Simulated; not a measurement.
# PN: crystal structure

PN (space group Fm3̄m, No. 225); a = 4.375 Å. The picture shows the structure after relaxing cell and atoms with RPBE.

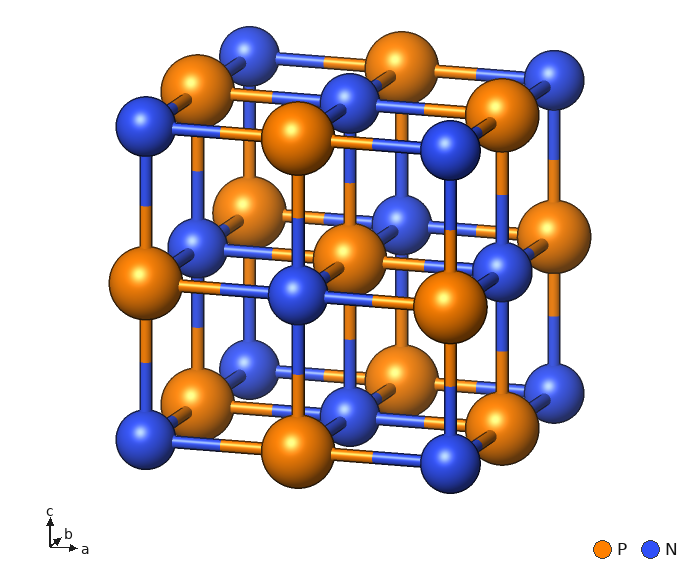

Around each P lie six N, at the corners of a regular octahedron, 2.19 Å away. Each N has six P neighbours, 2.19 Å away, at the corners of a regular octahedron. The bonds link all atoms into one three-dimensional net.

With 4 formula units in a cell of 83.7 Å³ the density is 3.57 g/cm³. The structure was constructed for the calculation and doesn't come from an experiment.

Run time: 5.9 s on 4 threads of Arm Neoverse V1, shared host (cell relaxation, RPBE, PN, 2 atoms, k-mesh 12×12×12, cutoff 420 eV).
